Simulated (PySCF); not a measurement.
# C$_{4}$H$_{11}$ClSi$_{2}$: what the fields show

```xyz
18

C     2.3165    1.1246   -0.0314
Si    1.4001   -0.5228    0.1778
C    -0.0748   -0.4367    1.4114
Si   -1.3471   -0.6084   -0.0075
C    -2.2440    1.0406   -0.3669
Cl   -3.3639    1.3873    0.9773
C     0.1184   -0.8767   -1.2134
H     2.9069    1.3566    0.8494
H     1.6237    1.9452   -0.1920
H     2.9925    1.0909   -0.8800
H     2.3477   -1.6174    0.4265
H    -0.1516    0.4693    2.0057
H    -0.0975   -1.2674    2.1101
H    -2.3550   -1.6657    0.0970
H    -1.5646    1.8867   -0.4314
H    -2.8452    1.0113   -1.2717
H     0.1713   -1.8899   -1.5986
H     0.1577   -0.2154   -2.0740
```

Geometry: GFN2-xTB.

Computed with wB97X-D/def2-SVPD, SCF density, gas phase (PySCF).

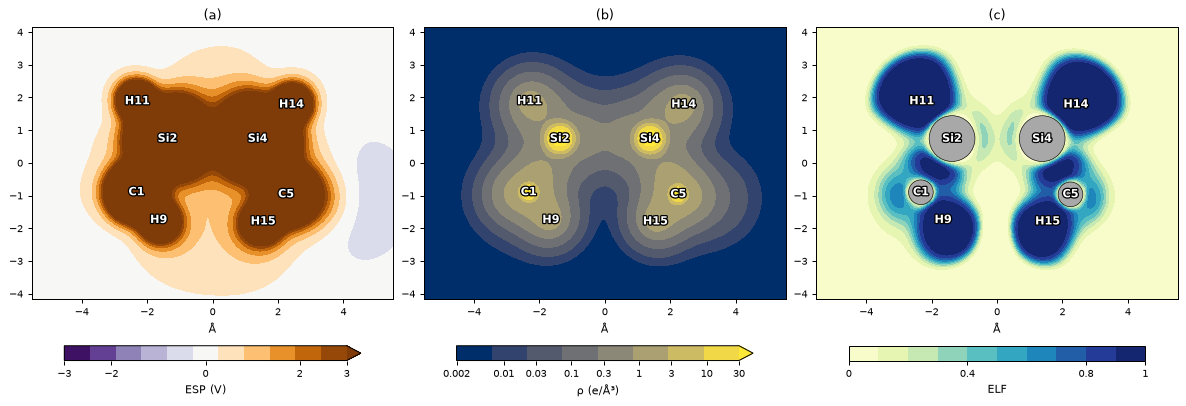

Figure 1. (a) electrostatic potential; (b) electron density; (c) electron localisation function on the plane of atoms C5, Si4 and H14. Grey discs cover the atomic cores in the ELF map.

Q: Interpret the plot.

A: The section cuts through C, Si and H sites. C–Si (1.90 Å): ρ is about 0.93 e/Å³ halfway; the ELF peaks at about 0.95 between the atoms (a covalent bond). C–H (1.09 Å): ρ is about 1.9 e/Å³ halfway; the ELF climbs to about 1 towards the hydrogen, as it does in any bond to H: an ordinary covalent bond to hydrogen. Si–H (1.46 Å): ρ at the midpoint is about 0.79 e/Å³; the ELF climbs to about 1 towards the hydrogen. In this plane, outside the dense part of the molecule, the potential is most negative (−0.4 V) near Cl6, which lies off the plane.

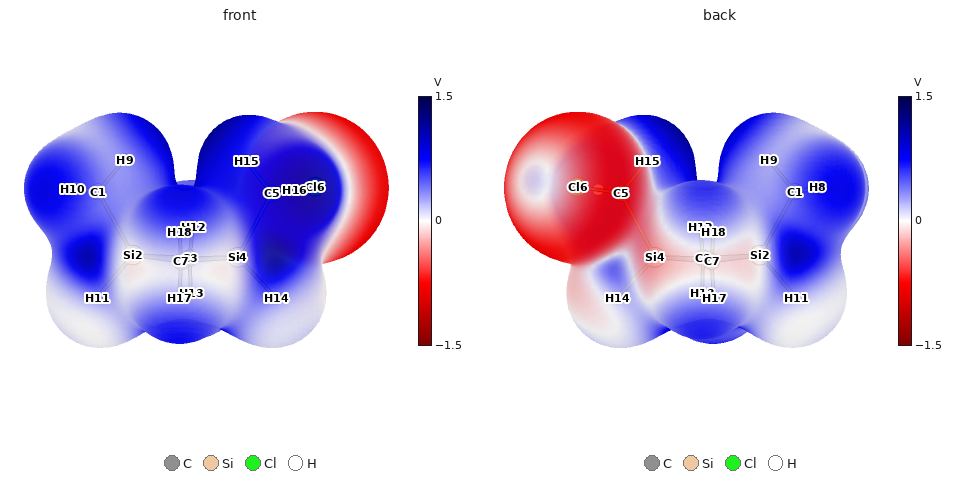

Figure 2. The electrostatic potential painted on the density surface at 0.002 e/bohr³, seen from the front and from behind; red is negative and blue positive.

Q: Where is the surface potential most negative and most positive?

A: The most negative region (about −0.8 V) lies over Cl6, the most positive (about +1.2 V) over Si4 and H15.

Q: What dipole moment does the calculation give?

A: Its dipole moment is 2.21 D.

Timing: the TDDFT wB97X-D/def2-SVPD run behind this (18 atoms in its input) needed 3 min of wall time on one thread of Intel Xeon at 2.5 GHz, with a peak memory of 1 GiB. The host was shared with other jobs.
